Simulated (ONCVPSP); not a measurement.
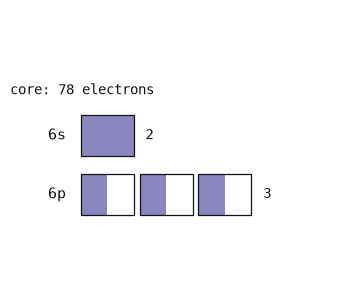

Figure 1. The valence shells of the reference configuration: a box for each of the 2l + 1 orbitals, shaded by the share of the shell that is filled, with the electron count at the right. The shells are those of the unaltered input.

## Pseudopotential generation for Bi

Bismuth (Bi, Z = 83), core [Xe] 4f14 5d10, reference valence 6s2 6p3, valence charge 5. (This line and the method describe the unaltered input from which the odd one was made.) Level asked for: ONCV potential, PW91, scalar-relativistic, made with ONCVPSP 4.0.1.

Input:
```
# ATOM AND REFERENCE CONFIGURATION
# atsym  z   nc   nv     iexc    psfile
  Bi 83.00   13    2  -109134      upf
#
#   n    l    f
    1    0    2.00
    2    0    2.00
    2    1    6.00
    3    0    2.00
    3    1    6.00
    3    2   10.00
    4    0    2.00
    4    1    6.00
    4    2   10.00
    4    3   14.00
    5    0    2.00
    5    1    6.00
    5    2   10.00
    6    0    2.00
    6    1    3.00
#
# PSEUDOPOTENTIAL AND OPTIMIZATION
# lmax
    0
#
#   l,   rc,      ep,       ncon, nbas, qcut
    0    2.00    0.00    4    8    3.30
    1    2.25    0.00    4    7    3.80
#
# LOCAL POTENTIAL
# lloc, lpopt,  rc(5),   dvloc0
    4    5    1.85    0.00
#
# VANDERBILT-KLEINMAN-BYLANDER PROJECTORs
# l, nproj, debl
    0    3    2.20
    1    1    3.00
#
# MODEL CORE CHARGE
# icmod, fcfact, rcfact
    4    0.50    0.00
#
# LOG DERIVATIVE ANALYSIS
# epsh1, epsh2, depsh
   -2.00    5.00    0.02
#
# OUTPUT GRID
# rlmax, drl
    6.00    0.01
#
# TEST CONFIGURATIONS
# ncnf
    4
# nvcnf
#   n    l    f
    2
    6    0    2.00
    6    1    2.00
#
    2
    6    0    2.00
    6    1    1.00
#
    2
    6    0    2.00
    6    1    0.00
#
    2
    6    0    0.00
    6    1    5.00
#
```

Command:
```bash
oncvpsp.x < Bi.dat > Bi.out
```

The program's output (extracts):
```
ONCVPSP  (Optimized Norm-Conservinng Vanderbilt PSeudopotential)
scalar-relativistic version 4.0.1

ONCVPSP  (Optimized Norm-Conservinng Vanderbilt PSeudopotential)
scalar-relativistic version 4.0.1 03/01/2019

While it is not required under the terms of the GNU GPL, it is
suggested that you cite D. R. Hamann, Phys. Rev. B 88, 085117 (2013)
in any publication utilizing these pseudopotentials.

Read ERROR, input data file line  28
Program will stop
```

What the run reported:

- outcome: refused by the program
- hardware: 1 CPU thread, shared host

What went wrong:

This input holds a deliberate fault: lmax lowered by one with the lists unchanged. The generator stopped with the message “Read ERROR, input data file line 28”.

Time and hardware: the ONCVPSP run behind this lasted 0.01 s of wall time on one thread (processor not recorded).
